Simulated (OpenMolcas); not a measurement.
**ClF (SMILES FCl), step by step**

Wanted: a series of 9 runs (HF/cc-pVTZ, CASSCF(14,8)/cc-pVTZ, CASPT2(14,8)/cc-pVTZ, CASPT2[IPEA 0](14,8)/cc-pVTZ, SC-NEVPT2(14,8)/cc-pVTZ, PC-NEVPT2(14,8)/cc-pVTZ, MC-PDFT[tPBE](14,8)/cc-pVTZ, MC-PDFT[ftPBE](14,8)/cc-pVTZ, and more) of ClF. 

Program for the calculation: OpenMolcas 26.06.

## (1) The molecule

ClF has 2 atoms, charge 0, and is taken as a singlet. As SMILES, `FCl`. The F1–Cl2 distance was set to 2.106 Å, away from the relaxed value.

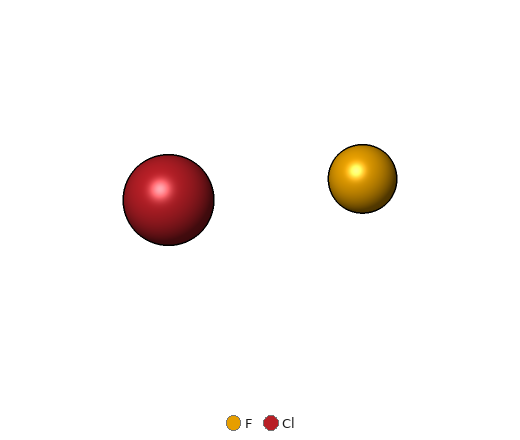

Viewed from a chosen angle; fluorine amber, chlorine red.

## (2) The energy at HF/cc-pVTZ (run 1)

Contents of struct.xyz:

```xyz
2

F      0.000000     0.000000    -0.454640
Cl     0.000000     0.000000     1.650960
```

Contents of step1.input:

```
* ClF Hartree-Fock
&GATEWAY
BasLib
$CurrDir
Coord
struct.xyz
Basis
cc-pVTZ
Group
NoSym
&SEWARD
&SCF
PrOrbitals
1 1
```

The basis set cc-pVTZ is read from a file made from the Basis Set Exchange's data (not shown).

The run is started by

```
$ export MOLCAS_MEM=1860
$ pymolcas step1.input > step1.log
```

Output:

```text
--- Start Module: gateway ---
[...]
--- Stop Module: gateway /rc=_RC_ALL_IS_WELL_ ---
--- Start Module: seward ---
[...]
      Basis functions           64
--- Stop Module: seward /rc=_RC_ALL_IS_WELL_ ---
--- Start Module: scf ---
[...]
       Convergence after  10 Iterations
[...]
::    Total SCF energy                               -558.8179210855
[...]
      Total spin, S                                     0.0000000000
[...]
      Total electronic charge=   26.000000
      Total            charge=   -0.000000
[...]
      Dipole Moment (debye):
      Origin of the operator (angstrom)=    0.0000    0.0000    0.9097
                   X=  1.4482E-15               Y= -3.5361E-16               Z=  2.3786E+00           Total=  2.3786E+00
      Quadrupole Moment (debye*angstrom):
[...]
--- Stop Module: scf /rc=_RC_ALL_IS_WELL_ ---
[...]
```

Wall time 1.8 s (1 thread of Arm Neoverse V2, shared host); peak memory 0.4 GiB.

## (3) The energy at CASSCF(14,8)/cc-pVTZ (run 2)

struct.xyz is that of step 2.

Contents of step2.inp:

```
* ClF CASSCF
>>> EXPORT MOLCAS_PRINT=2

&GATEWAY
  BASLIB=$CurrDir
  COORD=struct.xyz
  BASIS=cc-pVTZ
  GROUP=NoSym

&SEWARD

&RASSCF
  FILEORB=$CurrDir/step1.ScfOrb
  SPIN=1
  NACTEL=14 0 0
  INACTIVE=6
  RAS2=8
  ORBLISTING=Nothing
```

The basis set cc-pVTZ is read from a file made from the Basis Set Exchange's data (not shown).

The run is started by

```
$ export MOLCAS_MEM=1860
$ pymolcas step2.inp > step2.log
```

Output:

```text
--- Start Module: gateway ---
[...]
--- Stop Module: gateway /rc=_RC_ALL_IS_WELL_ ---
--- Start Module: seward ---
[...]
      Basis functions           64
--- Stop Module: seward /rc=_RC_ALL_IS_WELL_ ---
--- Start Module: rasscf ---
[...]
      Number of active orbitals                  8
[...]
      Spin quantum number                      0.0
[...]
      Active orbitals                            8
[...]
      Number of CSFs                            36
[...]
      Number of root(s) required                 1
[...]
      Convergence after 10 iterations
[...]
      printout of CI-coefficients larger than  0.05 for root  1
      energy=    -558.908896
      conf/sym  11111111     Coeff  Weight
             1  22222220  -0.92509 0.85578
            10  22220222   0.37715 0.14224
      Natural orbitals and occupation numbers for root  1
      sym 1:   1.999708   1.998890   1.999970   1.999970   1.715523   1.998752   1.998752   0.288435
      ************************************************************************************************************************
      *                                                    Final results                                                     *
[...]
::    RASSCF root number  1 Total energy:   -558.90889594
[...]
      Total electronic charge=   26.000000
      Total            charge=   -0.000000
[...]
      Dipole Moment (debye):
      Origin of the operator (angstrom)=    0.0000    0.0000    0.9097
                   X=  2.2571E-14               Y= -9.2468E-16               Z=  7.4729E-01           Total=  7.4729E-01
      Quadrupole Moment (debye*angstrom):
[...]
--- Stop Module: rasscf /rc=_RC_ALL_IS_WELL_ ---
[...]
```

It took 2.4 s on 1 thread of Arm Neoverse V2, shared host; peak memory 0.4 GiB.

Run 3 isn't shown in full; the table further down has it.

## (4) The energy at CASPT2[IPEA 0](14,8)/cc-pVTZ (run 4)

struct.xyz is that of step 3.

Contents of step4.input:

```
>>> EXPORT MOLCAS_PRINT=2

&GATEWAY
 BasLib
 $CurrDir
 Coord
 struct.xyz
 Basis
 cc-pVTZ
 Group
 NoSym

&SEWARD

&RASSCF
 FileOrb
 $CurrDir/step2.RasOrb
 Spin
 1
 Nactel
 14 0 0
 Inactive
 6
 Ras2
 8
 OrbListing
 Nothing

&CASPT2
 IPEA
 0
 Imaginary
 0.1
 Frozen
 6
```

The basis set cc-pVTZ is read from a file made from the Basis Set Exchange's data (not shown).

The run is started by

```
$ export MOLCAS_MEM=1860
$ pymolcas step4.input > step4.log
```

Output:

```text
--- Start Module: gateway ---
[...]
--- Stop Module: gateway /rc=_RC_ALL_IS_WELL_ ---
[...]
      Basis functions           64
[...]
--- Start Module: rasscf ---
[...]
      Number of active orbitals                  8
[...]
      Spin quantum number                      0.0
[...]
      Active orbitals                            8
[...]
      Number of CSFs                            36
[...]
      Number of root(s) required                 1
[...]
      Convergence after  4 iterations
[...]
      printout of CI-coefficients larger than  0.05 for root  1
      energy=    -558.908896
      conf/sym  11111111     Coeff  Weight
             1  22222220  -0.92508 0.85578
            10  22220222   0.37715 0.14224
      Natural orbitals and occupation numbers for root  1
      sym 1:   1.999708   1.998890   1.999970   1.999970   1.715522   1.998752   1.998752   0.288436
      ************************************************************************************************************************
      *                                                    Final results                                                     *
[...]
::    RASSCF root number  1 Total energy:   -558.90889594
[...]
      Total electronic charge=   26.000000
      Total            charge=   -0.000000
[...]
      Dipole Moment (debye):
      Origin of the operator (angstrom)=    0.0000    0.0000    0.9097
                   X=  4.0290E-15               Y= -1.5633E-14               Z=  7.4729E-01           Total=  7.4729E-01
      Quadrupole Moment (debye*angstrom):
[...]
--- Stop Module: rasscf /rc=_RC_ALL_IS_WELL_ ---
--- Start Module: caspt2 ---
[...]
      E2 (Variational):          -0.3957819191
      Total energy:            -559.3046778638
[...]
      Reference weight:           0.90731
[...]
::    CASPT2 Root  1     Total energy:   -559.30467786
[...]
--- Stop Module: caspt2 /rc=_RC_ALL_IS_WELL_ ---
[...]
```

Run time: 2.4 s. Hardware: 1 thread of Arm Neoverse V2, shared host; peak memory 0.4 GiB.

Runs 5 to 8 aren't shown in full; the table further down has their settings and results.

## (5) A single-point energy at MRCI(14,8)/cc-pVTZ (run 9)

struct.xyz is that of step 4.

Contents of step9.input:

```
&gateway
baslib=$CurrDir
coord=struct.xyz
basis=cc-pVTZ
group=NoSym
&seward
&rasscf
fileorb=$CurrDir/step2.RasOrb
spin=1
nactel=14 0 0
inactive=6
ras2=8
orblisting=Nothing
&motra
lumorb
frozen=6
&guga
electrons=14
spin=1
inactive=0
active=8
ciall=1
&mrci
sdci
```

The basis set cc-pVTZ is read from a file made from the Basis Set Exchange's data (not shown).

The run is started by

```
$ export MOLCAS_MEM=1860
$ pymolcas step9.input > step9.log
```

Output:

```text
--- Start Module: gateway ---
[...]
--- Stop Module: gateway /rc=_RC_ALL_IS_WELL_ ---
[...]
      Basis functions           64
[...]
      Number of active orbitals                  8
[...]
      Spin quantum number                      0.0
[...]
      Active orbitals                            8
[...]
      Number of CSFs                            36
[...]
      Number of root(s) required                 1
[...]
      Convergence after  4 iterations
[...]
      printout of CI-coefficients larger than  0.05 for root  1
      energy=    -558.908896
      conf/sym  11111111     Coeff  Weight
             1  22222220  -0.92508 0.85578
            10  22220222   0.37715 0.14224
      Natural orbitals and occupation numbers for root  1
      sym 1:   1.999708   1.998890   1.999970   1.999970   1.715522   1.998752   1.998752   0.288436
      ************************************************************************************************************************
      *                                                    Final results                                                     *
[...]
::    RASSCF root number  1 Total energy:   -558.90889594
[...]
      Dipole Moment (debye):
      Origin of the operator (angstrom)=    0.0000    0.0000    0.9097
                   X=  4.0290E-15               Y= -1.5633E-14               Z=  7.4729E-01           Total=  7.4729E-01
      Quadrupole Moment (debye*angstrom):
[...]
       (But an ACPF correction will be computed)
       USE THE DEFAULT ACPF G-VALUE GFAC=  0.14285714285714285
[...]
                      CI ENERGY:  -559.29743862
[...]
                ACPF CORRECTION:    -0.03229927
[...]
      Total electronic charge=   26.000000
      Total            charge=    0.000000
[...]
     ACPF CORRECTION:     -0.03229927
[...]
  CI State   1     Total energy:   -559.29743862     QDav:     -0.03821190     QACPF:     -0.03229927
[...]
```

Run time: 44 s. Hardware: 1 thread of Arm Neoverse V2, shared host; peak memory 0.4 GiB.

## (6) All runs side by side

| run | level | active rule | inactive | energy (Eh) | dipole moment (D) of the reference | wall time |
| --- | --- | --- | --- | --- | --- | --- |
| 1 | HF/cc-pVTZ | – | – | -558.817921 | 2.38 | 1.8 s |
| 2 | CASSCF(14,8)/cc-pVTZ | full valence | 6 | -558.908896 | 0.75 | 2.4 s |
| 3 | CASPT2(14,8)/cc-pVTZ | full valence | 6 | -559.300467 | 0.75 | 2.5 s |
| 4 | CASPT2[IPEA 0](14,8)/cc-pVTZ | full valence | 6 | -559.304678 | 0.75 | 2.4 s |
| 5 | SC-NEVPT2(14,8)/cc-pVTZ | full valence | 6 | -559.256612 | 0.75 | 2.8 s |
| 6 | PC-NEVPT2(14,8)/cc-pVTZ | full valence | 6 | -559.260638 | 0.75 | 2.8 s |
| 7 | MC-PDFT[tPBE](14,8)/cc-pVTZ | full valence | 6 | -559.659017 | 0.75 | 2.4 s |
| 8 | MC-PDFT[ftPBE](14,8)/cc-pVTZ | full valence | 6 | -559.778652 | 0.75 | 2.4 s |
| 9 | MRCI(14,8)/cc-pVTZ | full valence | 6 | -559.297439 | 0.75 | 44 s |

## (7) Results

| quantity | value |
| --- | --- |
| run 9, MRCI(14,8)/cc-pVTZ: total energy | -559.29744 Eh |
| run 9, MRCI(14,8)/cc-pVTZ: dipole moment (CASSCF density) | 0.75 D |

Below the HF energy at the same shape and in the same basis (cc-pVTZ): CASSCF(14,8) -91.0 mEh; CASPT2(14,8) -482.5 mEh; CASPT2[IPEA 0](14,8) -486.8 mEh; SC-NEVPT2(14,8) -438.7 mEh; PC-NEVPT2(14,8) -442.7 mEh; MRCI(14,8) -479.5 mEh. Active-space methods hold only the correlation inside their space unless a perturbation or CI step follows. All runs together took 63 s, the longest 44 s.
